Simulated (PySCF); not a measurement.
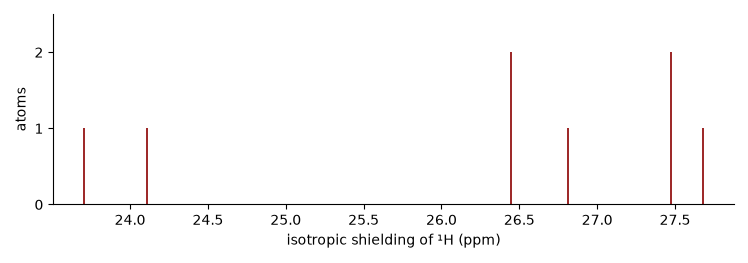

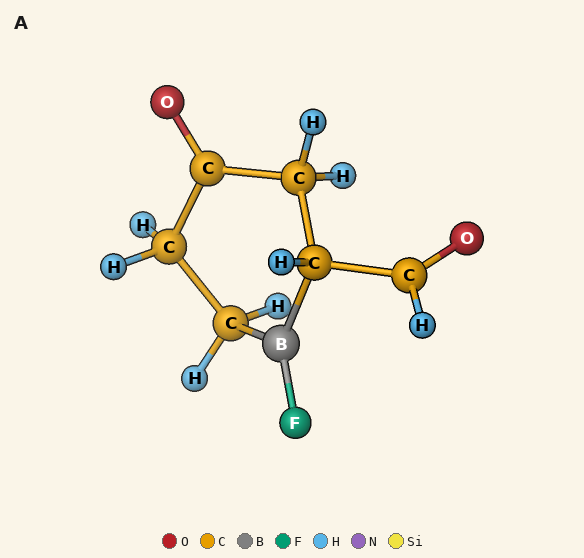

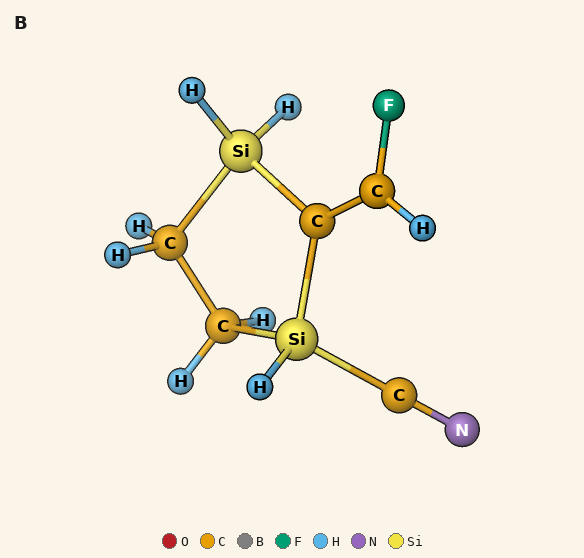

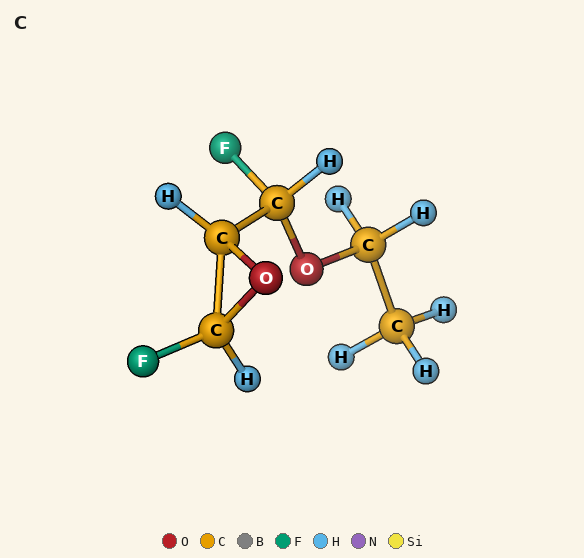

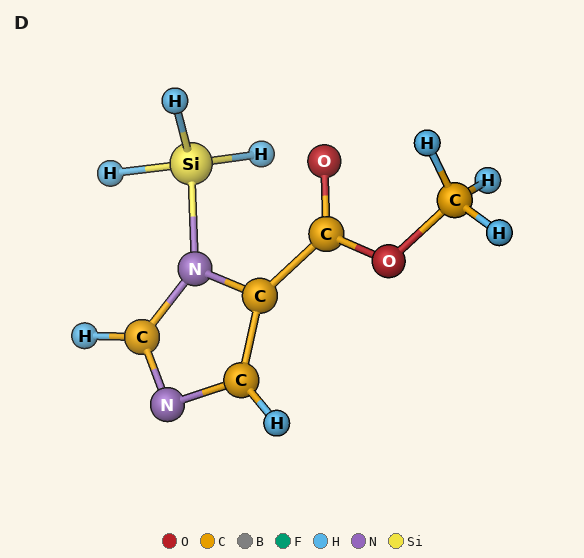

The sticks are computed shieldings of one of the molecules, for one fixed geometry (GFN2-xTB) with near-equal lines merged to their mean. Low shielding means a high chemical shift. Method: GIAO PBE0/pcSseg-1 NMR shielding, non-relativistic, gas phase (PySCF 2.14.0).

**Which molecule gives this pattern?**

D, `COC(=O)c1cncn1[SiH3]`. Its 8 H atoms give lines at 23.70, 24.11, 26.45 (2 atoms), 26.81, 27.48 (2 atoms), 27.68 ppm.

The geometry is semi-empirical. Around B, Si such bond lengths and angles can be off by a tenth of an ångström or more and by several degrees, and values that hang on the shape move with them.

Time and hardware: 4 timed runs behind this (PBE0/pcSseg-1 NMR shielding; inputs of 17 to 18 atoms) took 36 to 55 s of wall time each, on one thread of Arm Neoverse V2. The hosts were shared, so the times are rough.
